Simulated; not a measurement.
**NbAl2C2: a closer look at a trial structure**

The task, for NbAl2C2: compute bands, density of states and charges.

Program: an electronic-structure code. Level of theory: DFT PBE, scalar-relativistic, plane waves, PAW. These are calculated values, not measurements.

1 further run of the same task is left out (it didn't finish).

## (1) The structure to begin with

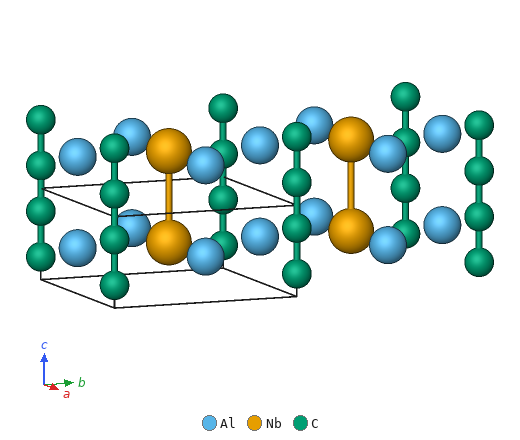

The starting structure, seen slightly off an axis (aluminium blue, niobium amber, carbon teal). 1×2×2 cells are drawn. Atoms on the faces are drawn again on the opposite ones.

Structure file:

```
Al Nb C
1.0
     5.53553    0.00000    0.00000
     0.00000    5.53553    0.00000
     0.00000    0.00000    2.60316
Al Nb C
2 1 2
Direct
  0.00000 0.50000 0.50000
  0.50000 0.00000 0.50000
  0.50000 0.50000 0.50000
  0.00000 0.00000 0.24999
  0.00000 0.00000 0.75001
```

It is the end of an earlier relaxation with the same method, from a generated guess; it needn't be the stable form of this composition. At a tolerance of 0.05 Å it has space group P4/mmm (No. 123); it has 15.95 Å³/atom, an uncorrected energy of +0.91 eV/atom over the elements.

## (2) Static run: bands, density of states and charges

input.yaml reads:

```yaml
crystal:
  lattice:
    - [5.5355328869, 0.0, 0.0]
    - [0.0, 5.5355328869, 0.0]
    - [0.0, 0.0, 2.6031595131]
  atoms:
    - { symbol: Al, position: [0.0, 0.5, 0.5] }
    - { symbol: Al, position: [0.5, 0.0, 0.5] }
    - { symbol: Nb, position: [0.5, 0.5, 0.5] }
    - { symbol: C, position: [0.0, 0.0, 0.2499945727] }
    - { symbol: C, position: [0.0, 0.0, 0.7500054273] }
basis:
  ecutwfc: 420
kpoints:
  mp_grid: { grid: [8, 8, 14] }
  band_path:
    path:
      - [[0.0, 0.0, 0.0], [0.0, 0.5, 0.0], [0.5, 0.5, 0.0], [0.0, 0.0, 0.0], [0.0, 0.0, 0.5], [0.0, 0.5, 0.5], [0.5, 0.5, 0.5], [0.0, 0.0, 0.5]]
      - [[0.0, 0.5, 0.0], [0.0, 0.5, 0.5]]
      - [[0.5, 0.5, 0.0], [0.5, 0.5, 0.5]]
    npoints: 14
hamiltonian:
  xc: pbe
scf:
  occupations: { method: gaussian, width: 0.1 }
  n_extra_bands: 12
output:
  forces: true
  stress: true
  eigenvalues: true
  populations: true
  dos: { projected: true, de: 0.02, nscf_kmesh: { grid: [10, 10, 17] } }
  bader: true
  write_density: true
  write_potential: true
  elf: true
  volumetric_format: npy
```

On the command line:

```
> dft run input.yaml --threads 1 --pin off --max-ram 2560MiB --backend cpu --events-out ev --progress --plain --runs-dir out
```

The program printed:

```text
Warning: RAYON_NUM_THREADS=1 ignored (pool sized by the plan → 1); use --threads N
scf.n_extra_bands = 12 over 14 filled bands (N_el = 27.0): the run solves 26 bands
Engine: dft, x86_64-unknown-linux-gnu
Pseudopotentials: kind: paw
Pseudopotential: Al, paw, valence charge 3, recommended cutoff 420 eV (normal), Al.paw
Pseudopotential: Nb, paw, valence charge 13, recommended cutoff 420 eV (normal), Nb.paw
Pseudopotential: C, paw, valence charge 4, recommended cutoff 420 eV (normal), C.paw
Functional definition: PBE
  parameter kappa = 0.804
  parameter beta = 0.06672455060314922
  exchange = pbe_x(kappa = kappa, mu = beta*pi^2/3)
  correlation = pbe_c(beta = beta)
Crystal: 5 atoms, lattice volume = 79.766 Å³
Basis set: ecut = 420 eV, 1573 PW (Γ), exchange–correlation on 80×80×36 points (8 copies of the dense FFT grid, shifted against one another)
Bands: 26, of which v1, the nominal top of the filled ones, is band 14 counted from 1 (13 counted from 0)
Symmetry: 16 space group operations
Space group: P4/mmm (ITA 123), of the structure as read, at distance tolerance 4.3e-5 Å
k-points: 120 of 896
Non-local potential: Al, projectors of the file, l = 0: 2, l = 1: 2, l = 2: 1
Non-local potential: Nb, projectors of the file, l = 0: 3, l = 1: 2, l = 2: 2, l = 3: 1
Non-local potential: C, projectors of the file, l = 0: 2, l = 1: 2, l = 2: 1
PAW form: soft (Blöchl's): semilocal exchange-correlation on the pseudo side does not see the compensation charge
PAW one-centre angular grid: Al, 110 points (default); XC on 64 Gauss nodes
PAW one-centre angular grid: Nb, 590 points (default); XC on 64 Gauss nodes
PAW one-centre angular grid: C, 110 points (default); XC on 64 Gauss nodes
Initial density: superposition of atomic densities (neutral atoms: chi_scale 0, normalization atom), corrected by the library's trained network
Initial wavefunctions: pseudopotential atomic-orbital guess
Functional: x = pbe(κ = 0.804, μ = 0.2195149727645171), c = pbe(β = 0.06672455060314922)
SCF iter   1: F=—  HF=-6124.638104 eV  |F-HF|=—  |Δ(HF+E_count)|=         —  Δρ=6.51e-3  dr2=6.84e-2  ethr=1.77e-3  ⟨swp⟩=5.5  Hψ=15991  notcnv=0  defer=112
preconditioner: auto → Kerker (q_TF=auto, 2.278 Å⁻¹)  [metal: Δε(μ)=0.018 eV  Ē_g=10.489 eV  σ=0.100 eV  W_gap=0.10  n_scr=12 (ndim 8)  ℏωp=18.1 eV  f_vac=0.000  D(μ)=2.69/eV (n_scr^D=14)]
SCF iter   2: F=—  HF=-6124.630342 eV  |F-HF|=—  |Δ(HF+E_count)|=   7.76e-3  Δρ=2.68e-3  dr2=1.18e-2  ethr=2.53e-4  ⟨swp⟩=1.0  Hψ=4080  notcnv=0  defer=151
SCF iter   3: F=—  HF=-6124.628829 eV  |F-HF|=—  |Δ(HF+E_count)|=   1.51e-3  Δρ=9.30e-4  dr2=1.44e-3  ethr=4.38e-5  ⟨swp⟩=1.4  Hψ=2735  notcnv=0  defer=151
SCF iter   4: F=—  HF=-6124.628529 eV  |F-HF|=—  |Δ(HF+E_count)|=   3.00e-4  Δρ=1.98e-4  dr2=5.86e-5  ethr=5.33e-6  ⟨swp⟩=2.2  Hψ=3159  notcnv=0  defer=151
SCF iter   5: F=—  HF=-6124.628600 eV  |F-HF|=—  |Δ(HF+E_count)|=   7.08e-5  Δρ=3.58e-5  dr2=2.36e-6  ethr=2.17e-7  ⟨swp⟩=2.0  Hψ=3216  notcnv=0  defer=151
SCF iter   6: F=—  HF=-6124.628600 eV  |F-HF|=—  |Δ(HF+E_count)|=   3.62e-7  Δρ=8.96e-6  dr2=1.46e-7  ethr=8.75e-9  ⟨swp⟩=1.9  Hψ=3036  notcnv=0  defer=151
SCF iter   7: F=-6124.628600 eV  HF=-6124.628600 eV  |F-HF|=1.94e-9  |Δ(HF+E_count)|=   1.52e-8  Δρ=2.09e-6  dr2=5.49e-9  ethr=3.70e-10  ⟨swp⟩=12.8  Hψ=20810  notcnv=0
SCF 1 converged in 7 iterations: F = -6124.628600 eV  dr2 = 5.49e-9
NSCF: frozen V_eff on 129 k-points
NSCF: frozen V_eff on 189 k-points
SCF converged after 7 iterations
Free energy (F): -6124.628600 eV
Harris-Foulkes:  -6124.628600 eV  (|F-HF|=1.94e-9)
Internal energy: -6124.612142 eV  (E = F + TS)
E sigma→0 (E₀):  -6124.620371 eV
Entropy (-TS):   -0.016458 eV (-3.292 meV/atom)
Fermi energy:    8.434637 eV
--- Per-component energies (eV) ---
  E_band       = -169.916574
  E_kinetic    = 614.426473
  E_local      = -1577.254881  (includes V_loc(G=0)·N_el)
  E_nonlocal   = 198.826729
  E_hartree    = 553.342791
  E_xc         = -346.315124
  E_vxc        = -383.435331  (∫ρ·V_xc dr)
  E_paw        = -4207.271506  (= ΣΔE_a)
  E_vpaw       = -129.165899  (= ΣTr[D̂ρ^β])
  E_aug_tail   = 0.000017  (compensation charges beyond the density's cutoff)
  E_ewald      = -1360.366641
  E_smearing   = -0.016458  (= −TS)
  E_closure    = 0.000000  (closes the sum)
  Σ components = -6124.628600   (vs F -6124.628600, Δ=0.00e0)
--- Forces (eV/Å), atoms counted from 1 ---
  atom   1  Al     0.00000000    -0.00000000     0.00000000
  atom   2  Al    -0.00000000    -0.00000000     0.00000000
  atom   3  Nb     0.00000000     0.00000000     0.00000000
  atom   4  C      0.00000000     0.00000000     0.00010857
  atom   5  C      0.00000000     0.00000000    -0.00010857
  max |Σ_I F_I| component: 1.36e-20 eV/Å
--- Stress (GPa, compression-positive) ---
       -0.027411       0.000000       0.000000
        0.000000      -0.027411       0.000000
        0.000000       0.000000      -0.040548
  P = ⅓ Tr σ = -0.0318 GPa (-0.318 kbar)
--- Band table (eV; the first three rows and the last of 120) ---
  k-point 0: bands = ["-46.1843", "-22.2624", "-22.2624", "-21.2471", "-8.9627", "-1.4108", "1.1571", "1.1571", "1.2681", "2.4441", "6.0088", "7.6402", "7.8147", "7.8147", "9.9348", "11.4091", "12.0266", "12.0266", "12.4569", "12.4569", "14.8150", "15.1784", "16.9056", "17.6909", "17.6909", "18.8620"]
  k-point 1: bands = ["-46.1706", "-22.2504", "-22.2504", "-21.3522", "-8.8947", "-1.5607", "1.2635", "1.2635", "1.3796", "2.5506", "6.3088", "7.7140", "7.8293", "7.8293", "9.9669", "11.4630", "12.0638", "12.0638", "12.2677", "12.2677", "14.9023", "15.2385", "16.8901", "17.0299", "17.0299", "18.5257"]
  k-point 2: bands = ["-46.1321", "-22.2167", "-22.2167", "-21.6403", "-8.6921", "-1.9840", "1.5826", "1.5826", "1.7088", "2.8685", "7.1616", "7.8340", "7.8340", "7.9292", "10.0458", "11.6008", "11.6341", "11.6341", "12.4478", "12.4478", "14.8925", "15.4153", "15.4724", "15.4724", "16.9260", "17.3598"]
  k-point 119: bands = ["-45.8994", "-23.1719", "-22.0158", "-22.0158", "-5.9685", "-5.7916", "4.8154", "4.8154", "5.4117", "5.4117", "7.3967", "7.3967", "8.0380", "8.5485", "9.0835", "10.0811", "10.0811", "10.1637", "10.1637", "10.6666", "13.0895", "13.7942", "14.7906", "15.5394", "16.2333", "17.0718"]
--- Löwdin populations: 5 sites ---
  site symbol       q [e]
     0     Al      2.8442
     1     Al      2.8442
     2     Nb     12.9408
     3      C      4.1093
     4      C      4.1093
  spilling = 0.005635 (of n_electrons = 27.000000)
--- Bader charges: 5 sites ---
  site symbol  charge [e]  shift [e]
     0     Al      0.3058     0.0054
     1     Al      0.3058     0.0054
     2     Nb     -0.0923     0.0085
     3      C     -0.2596     0.0011
     4      C     -0.2596     0.0011
  estimated error of the sums over rays = 4.3e-4 e
```

It took 35 s on 1 thread of AMD EPYC 9R45 (Zen 5), shared host; peak memory 0.58 GiB.

By site:

| atom | Löwdin electrons | Bader charge (e) | Bader volume (Å³) |
| --- | --- | --- | --- |
| Al1 | 2.84 | +0.31 | 17.9 |
| Al2 | 2.84 | +0.31 | 17.9 |
| Nb3 | 12.94 | -0.09 | 23.2 |
| C4 | 4.11 | -0.26 | 10.4 |
| C5 | 4.11 | -0.26 | 10.4 |

The Löwdin counts miss 0.15 of the 27 electrons, which the atomic orbitals do not span, so they are no charges.

bands.tsv at the labelled points (eV, zero at the Fermi level; the bands nearest the Fermi level):

| point | band 11 | band 12 | band 13 | band 14 | band 15 | band 16 | band 17 | band 18 |
| --- | --- | --- | --- | --- | --- | --- | --- | --- |
| Γ | -2.43 | -0.79 | -0.62 | -0.62 | 1.50 | 2.97 | 3.59 | 3.59 |
| X | -2.94 | -2.15 | -1.11 | -0.48 | 0.69 | 2.28 | 3.99 | 4.03 |
| M | -4.00 | -2.25 | -1.95 | -1.88 | 2.03 | 3.15 | 4.00 | 4.00 |
| Γ | -2.43 | -0.79 | -0.62 | -0.62 | 1.50 | 2.97 | 3.59 | 3.59 |
| Z | -2.33 | -2.04 | -1.41 | -1.29 | -1.29 | -0.88 | 1.13 | 3.92 |
| R | -1.92 | -1.80 | -0.47 | -0.24 | 0.26 | 0.51 | 0.96 | 1.48 |
| A | -1.04 | -1.04 | -0.40 | 0.11 | 0.65 | 1.65 | 1.65 | 1.73 |
| Z | -2.33 | -2.04 | -1.41 | -1.29 | -1.29 | -0.88 | 1.13 | 3.92 |
| X | -2.94 | -2.15 | -1.11 | -0.48 | 0.69 | 2.28 | 3.99 | 4.03 |
| R | -1.92 | -1.80 | -0.47 | -0.24 | 0.26 | 0.51 | 0.96 | 1.48 |
| M | -4.00 | -2.25 | -1.95 | -1.88 | 2.03 | 3.15 | 4.00 | 4.00 |
| A | -1.04 | -1.04 | -0.40 | 0.11 | 0.65 | 1.65 | 1.65 | 1.73 |

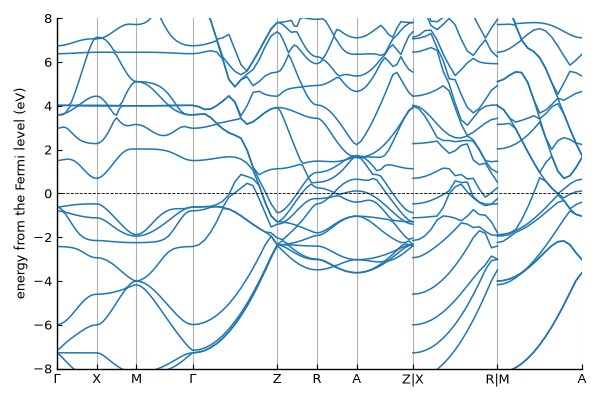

Bands along the path. Deeper bands lie below the window drawn.

Counts of states by energy window (eV from the Fermi level), total and by projection:

| from | to | total | Al 3s | Al 3p | Nb 4d | C 2p |
| --- | --- | --- | --- | --- | --- | --- |
| -8 | -7 | 1.23 | 0.22 | 0.15 | 0.03 | 0.77 |
| -7 | -6 | 0.96 | 0.18 | 0.16 | 0.03 | 0.52 |
| -6 | -5 | 1.27 | 0.38 | 0.23 | 0.09 | 0.48 |
| -5 | -4 | 1.62 | 0.43 | 0.32 | 0.16 | 0.61 |
| -4 | -3 | 1.48 | 0.26 | 0.43 | 0.23 | 0.47 |
| -3 | -2 | 1.99 | 0.14 | 0.56 | 0.71 | 0.44 |
| -2 | -1 | 3.48 | 0.16 | 0.96 | 1.79 | 0.39 |
| -1 | 0 | 2.57 | 0.15 | 0.54 | 1.40 | 0.38 |
| 0 | 1 | 2.41 | 0.17 | 0.53 | 1.31 | 0.32 |
| 1 | 2 | 2.67 | 0.24 | 0.81 | 1.17 | 0.32 |
| 2 | 3 | 2.66 | 0.26 | 0.95 | 0.82 | 0.36 |
| 3 | 4 | 2.89 | 0.11 | 1.05 | 1.07 | 0.30 |
| 4 | 5 | 2.63 | 0.18 | 1.18 | 0.37 | 0.35 |
| 5 | 6 | 1.84 | 0.15 | 0.66 | 0.14 | 0.31 |

Below -8 eV lie 12 or so more states.

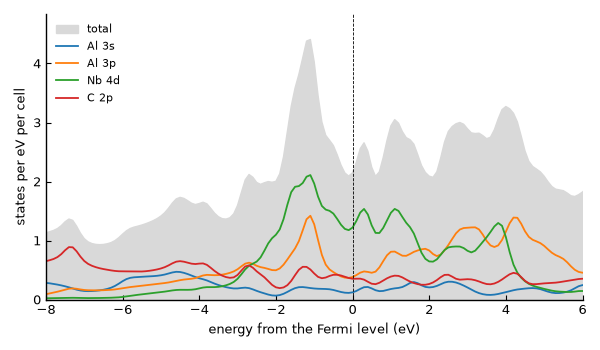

Total and projected density of states, smoothed over about 0.40 eV.

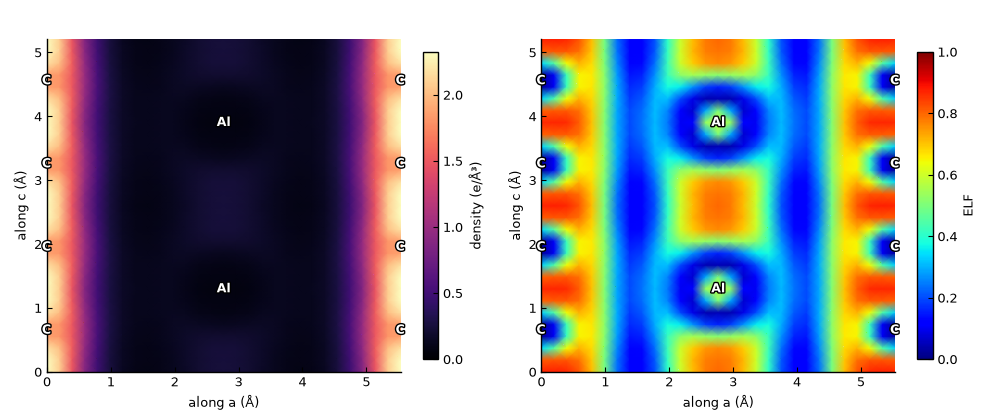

Density (left) and ELF (right) in a lattice plane of the grid's cell (edges 5.54 and 2.60 Å, at 0.000 of the third edge), which holds Al and C. Only atoms in the plane are labelled. Both are smooth fields of the valence electrons: close to the nuclei they are not physical.

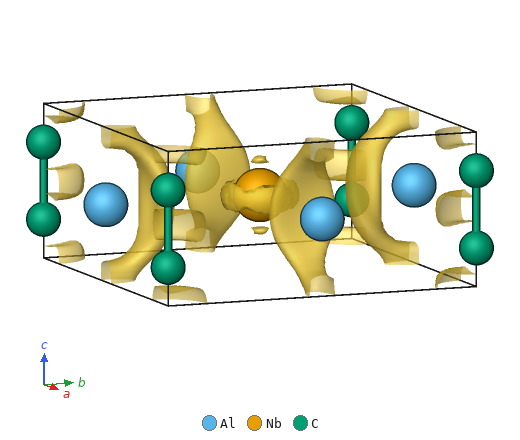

Surface of ELF = 0.77, drawn in one cell.

Maxima of ELF outside the ion cores: 0.88 between the atoms, 0.7 Å from C; 0.83 on the Al–Nb line, 1.0 Å from Al; 0.82 beside Al, off the lines to its neighbours, 1.0 Å from Al.

## (3) Variant: pseudopotentials.kind paw, pseudopotentials.source jth, occupations.method methfessel_paxton, occupations.width 0.01, ecutwfc left out

input.yaml reads:

```yaml
crystal:
  lattice:
    - [5.5355328869, 0.0, 0.0]
    - [0.0, 5.5355328869, 0.0]
    - [0.0, 0.0, 2.6031595131]
  atoms:
    - { symbol: Al, position: [0.0, 0.5, 0.5] }
    - { symbol: Al, position: [0.5, 0.0, 0.5] }
    - { symbol: Nb, position: [0.5, 0.5, 0.5] }
    - { symbol: C, position: [0.0, 0.0, 0.2499945727] }
    - { symbol: C, position: [0.0, 0.0, 0.7500054273] }
kpoints:
  mp_grid: { grid: [8, 8, 14] }
hamiltonian:
  xc: pbe
  pseudopotentials: { kind: paw, source: jth }
scf:
  occupations: { method: methfessel_paxton, width: 0.01 }
output:
  forces: true
  eigenvalues: true
  stress: true
```

On the command line:

```
> dft run input.yaml --threads 1 --pin off --max-ram 2560MiB --backend cpu --events-out ev --progress --plain --runs-dir out
```

The program printed, cut to the lines that bear on the results:

```text
Warning: <dir> the checks of this Al dataset prove no rule for summing its radial tables, as where they were carried onto another mesh than they were made on, and Gregory's rule is taken, under which a leading mesh point left out moves its sums only by what lay on the interval it spanned. [...]
Warning: <dir> the checks of this Nb dataset prove no rule for summing its radial tables, as where they were carried onto another mesh than they were made on, and Gregory's rule is taken, under which a leading mesh point left out moves its sums only by what lay on the interval it spanned. [...]
Warning: <dir> the checks of this C dataset prove no rule for summing its radial tables, as where they were carried onto another mesh than they were made on, and Gregory's rule is taken, under which a leading mesh point left out moves its sums only by what lay on the interval it spanned. [...]
Warning: RAYON_NUM_THREADS=1 ignored (pool sized by the plan → 1); use --threads N
[...]
Pseudopotentials: kind: paw
Pseudopotential: Al, paw, valence charge 3, recommended cutoff 570 eV (normal), Al.paw
Pseudopotential: Nb, paw, valence charge 13, recommended cutoff 1170 eV (normal), Nb.paw
Pseudopotential: C, paw, valence charge 4, recommended cutoff 780 eV (normal), C.paw
Functional definition: PBE
[...]
SCF iter  12: F=-6120.153707 eV  HF=-6120.153707 eV  |F-HF|=2.72e-8  |Δ(HF+E_count)|=   1.08e-7  S|Δr|=    0.00e0  Δρ=6.64e-6  dr2=4.36e-8  ethr=3.70e-10  ⟨swp⟩=11.8  Hψ=13415  notcnv=0
[...]
SCF converged after 12 iterations
Stability not checked: this state was not tested for a lower state beside it, because cold or Methfessel-Paxton smearing, or corrected tetrahedra, fill the levels in a way that the test cannot read (fill_not_monotonic; see scf.lower_state_search)
Free energy (F): -6120.153707 eV
[...]
E sigma→0 (E₀):  -6120.153704 eV
Entropy (-TS):   -0.000011 eV (-0.002 meV/atom)
Fermi energy:    8.361065 eV
[...]
--- Forces (eV/Å), atoms counted from 1 ---
  atom   1  Al     0.00000000     0.00000000     0.00000000
  atom   2  Al    -0.00000000    -0.00000000     0.00000000
  atom   3  Nb     0.00000000    -0.00000000     0.00000000
  atom   4  C      0.00000000     0.00000000    -0.00853736
  atom   5  C      0.00000000     0.00000000     0.00853736
[...]
--- Stress (GPa, compression-positive) ---
        0.007242       0.000000       0.000000
        0.000000       0.007242       0.000000
        0.000000       0.000000      -0.567113
  P = ⅓ Tr σ = -0.1842 GPa (-1.842 kbar)
--- Band table (eV; the first three rows and the last of 120) ---
  k-point 0: bands = ["-46.2591", "-22.3354", "-22.3354", "-21.3185", "-9.0376", "-1.4516", "1.0897", "1.0897", "1.1966", "2.3737", "5.9546", "7.5791", "7.7447", "7.7447", "9.8757", "11.3495", "11.9556", "11.9556", "12.4017"]
[...]
```

Wall time 15 s (1 thread of AMD EPYC 9R45 (Zen 5), shared host); peak memory 1.2 GiB.

| run | ending | energy change | pressure (GPa) | gap (eV) | force (eV/Å) | cycles | time |
| --- | --- | --- | --- | --- | --- | --- | --- |
| step 2 | converged | - | 0.0 | 0.00 | 0.00 | 7 | 35 s |
| variant | converged | not comparable | -0.2 | 0.00 | 0.01 | 12 | 15 s |

After a change of potentials the difference of the totals has no physical meaning; pressure, gap, moments and forces, where computed, barely move.

## (4) Results

| quantity | value |
| --- | --- |
| gap | none (metal) |
| states at the Fermi level | 1.98 per eV per cell |
| Bader charges | Al +0.31, Nb -0.09, C -0.26 e |

In words: There is no gap at this level. Of the projected weight within 0.25 eV of the Fermi level, the largest part is Nb 4d (57 %) and Al 3p (18 %). Charge transfer between the atoms is small (Bader charges up to 0.3 e).
